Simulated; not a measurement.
# CH7AlClN: the cost of one run

Program: an electronic-structure code. Level of theory: RKS PBE0-D4/def2-SVP. These are calculated values, not measurements.

## Step 1: The system as given

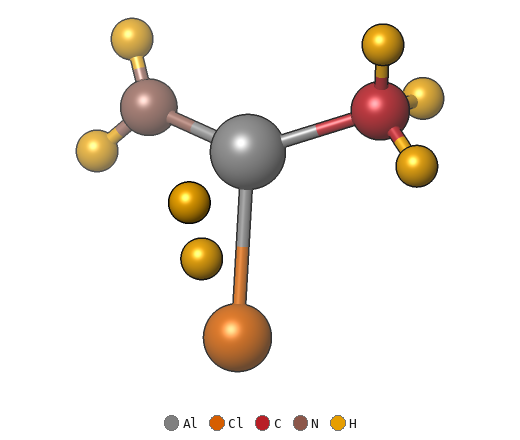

Start, viewed from a chosen angle; aluminium grey, chlorine orange, carbon red, nitrogen brown, hydrogen amber.

Structure file:

```xyz
11

Al    0.0338    0.0581    0.1851
Cl   -1.6980   -1.5474    1.2747
C    -0.3910    0.3571   -1.7200
N     0.7522    0.9802    1.5112
H    -0.0450   -1.8376    0.7464
H     0.8558   -1.7598    0.3713
H    -1.0550    1.2122   -1.8794
H     0.5000    0.5287   -2.3284
H    -0.8962   -0.5235   -2.1281
H     0.5550    0.7662    2.4818
H     1.3883    1.7658    1.4854
```

## Step 2: A restrained relaxation towards end A

Springs on the bonds that form and break draw the guess towards this end; the thresholds are loose.

input.yaml

```yaml
crystal:
  periodic: [false, false, false]
  atoms:
    - { symbol: Al, position_ang: [0.0338, 0.0581, 0.1851] }
    - { symbol: Cl, position_ang: [-1.698, -1.5474, 1.2747] }
    - { symbol: C, position_ang: [-0.391, 0.3571, -1.72] }
    - { symbol: "N", position_ang: [0.7522, 0.9802, 1.5112] }
    - { symbol: H, position_ang: [-0.045, -1.8376, 0.7464] }
    - { symbol: H, position_ang: [0.8558, -1.7598, 0.3713] }
    - { symbol: H, position_ang: [-1.055, 1.2122, -1.8794] }
    - { symbol: H, position_ang: [0.5, 0.5287, -2.3284] }
    - { symbol: H, position_ang: [-0.8962, -0.5235, -2.1281] }
    - { symbol: H, position_ang: [0.555, 0.7662, 2.4818] }
    - { symbol: H, position_ang: [1.3883, 1.7658, 1.4854] }
basis:
  gaussian: { orbitals: def2-SVP }
hamiltonian:
  xc: pbe0
  dispersion: d4
relax:
  f_tol: 0.15
  max_steps: 25
  restrain:
    - { distance: [0, 5], at: 2.82, k: 30.0 }
    - { distance: [4, 1], at: 2.63, k: 30.0 }
    - { distance: [0, 1], at: 2.23, k: 30.0 }
    - { distance: [4, 5], at: 0.62, k: 30.0 }
```

On the command line:

```bash
$ dft run input.yaml --threads 2 --pin off --max-ram 3072MiB --backend cpu --events-out ev --progress --plain --runs-dir out
```

What time and memory should one allow on 2 threads of INTEL XEON PLATINUM 8581C at 2.10GHz (Emerald Rapids), shared host?

About 16 s, with a peak of 0.23 GiB.
